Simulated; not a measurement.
## Two runs on BSiH$_{5}$SO

System: BSiH$_{5}$SO, SMILES [SiH3]OBS.
Method of run 1: RKS PBE0-D4/def2-TZVPP.

The geometry comes from this level: PBE0-D4/def2-TZVP. Text and figures count atoms from 1; the logs count them from 0 in places.

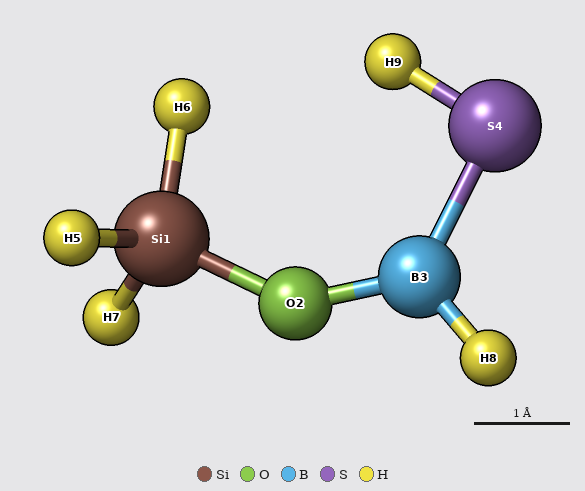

Fig. 1: The structure as given in the input (ball-and-stick view, seen at a tilt; atoms are numbered from 1 in the order of the input). Bond lengths as drawn: B–H 1.20 Å, B–O 1.35 Å, B–S 1.81 Å, H–S 1.34 Å, H–Si 1.48 to 1.49 Å and O–Si 1.65 Å.

### Input, run 1
```yaml
crystal:
  periodic: [false, false, false]
  atoms:
    - {symbol: Si, position_ang: [-1.069060, 0.757028, 0.432826]}
    - {symbol: O, position_ang: [-0.404234, -0.733647, 0.218212]}
    - {symbol: B, position_ang: [0.707978, -1.344578, -0.237275]}
    - {symbol: S, position_ang: [2.161390, -0.516522, -0.921117]}
    - {symbol: H, position_ang: [-1.264077, 0.969436, 1.885611]}
    - {symbol: H, position_ang: [-0.187224, 1.824744, -0.110461]}
    - {symbol: H, position_ang: [-2.368932, 0.781441, -0.275996]}
    - {symbol: H, position_ang: [0.775696, -2.538427, -0.201948]}
    - {symbol: H, position_ang: [1.736663, 0.754324, -0.806950]}
basis:
  gaussian: {orbitals: def2-TZVPP}
hamiltonian: {xc: pbe0, dispersion: d4}
output: {orbitals: {seedname: orbitals}}
```

Hardware: 2 CPU threads, shared host.

### Output (run 1)
```
Functional definition: PBE0
  parameter a = 0.25
  parameter kappa = 0.804
  parameter beta = 0.06672455060314922
  exchange = (1 - a)*pbe_x(kappa = kappa, mu = beta*pi^2/3) + a*exact_x
  correlation = pbe_c(beta = beta)
1221 factors; their error is unknown
mean field evaluation 1: about -21507.4756 eV, gradient 5.1e1 eV
mean field evaluation 2: about -21497.6311 eV, gradient 8.8e1 eV
mean field evaluation 4: about -21511.9024 eV, gradient 3.2e0 eV
mean field evaluation 8: about -21511.9242 eV, gradient 4.2e-2 eV
mean field -21511.95351284 eV, -790.5497102711 hartree, gradient 5.8e-5 eV, S^2 0.000000; 0 other end points of the search recorded, 0 dependent functions left out
reference -21511.95354513 eV, -790.5497114578 hartree; 24, 24 occupied and 192, 192 virtual orbitals, 1221 factors
Total energy: -21512.11704412 eV, -790.5557199346 hartree
```

For run 2 the input was changed thus:
```diff
-  gaussian: {orbitals: def2-TZVPP}
+  gaussian: {orbitals: def2-SVP}
```

How does run 2 compare with run 1?

The total energy of run 2 is 227.6 kcal/mol higher, which measures the change of settings and not a stability. The HOMO goes from −7.91 to −7.79 eV. The LUMO goes from −0.31 to −0.05 eV. The basis functions go from 216 to 89.

### Output (run 2)
```
Functional definition: PBE0
  parameter a = 0.25
  parameter kappa = 0.804
  parameter beta = 0.06672455060314922
  exchange = (1 - a)*pbe_x(kappa = kappa, mu = beta*pi^2/3) + a*exact_x
  correlation = pbe_c(beta = beta)
853 factors; integrals over basis functions are off by at most 1.1e-3 eV
mean field evaluation 1: about -21498.6692 eV, gradient 4.2e1 eV
mean field evaluation 2: about -21491.9650 eV, gradient 7.3e1 eV
mean field evaluation 4: about -21501.9887 eV, gradient 2.0e0 eV
mean field evaluation 8: about -21502.0842 eV, gradient 2.7e-1 eV
mean field evaluation 16: about -21502.0844 eV, gradient 3.7e-5 eV
mean field -21502.08439199 eV, -790.1870267695 hartree, gradient 3.7e-5 eV, S^2 0.000000; 0 other end points of the search recorded, 0 dependent functions left out
reference -21502.08441772 eV, -790.1870277150 hartree; 24, 24 occupied and 65, 65 virtual orbitals, 853 factors
Total energy: -21502.24791671 eV, -790.1930361918 hartree
```

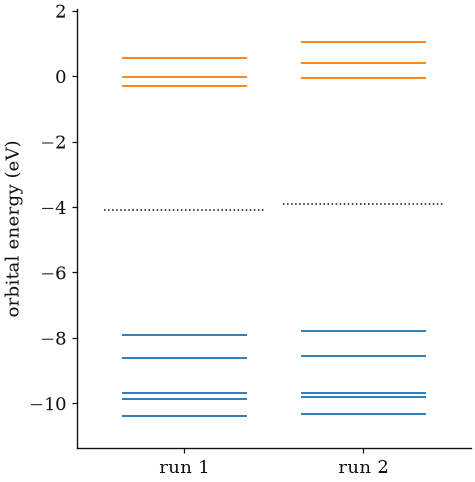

Fig. 2: The five highest filled and three lowest empty orbital energies of the two runs; the dotted lines part filled from empty levels. The HOMO–LUMO gap is 7.60 eV in run 1 and 7.74 eV in run 2.

### The two runs side by side

```tsv
quantity	run 1	run 2
outcome	converged	converged
total energy (hartree)	−790.555720	−790.193036
HOMO (eV)	−7.91	−7.79
LUMO (eV)	−0.31	−0.05
basis functions	216	89
wall time (shared host)	3.9 s	1.5 s
```
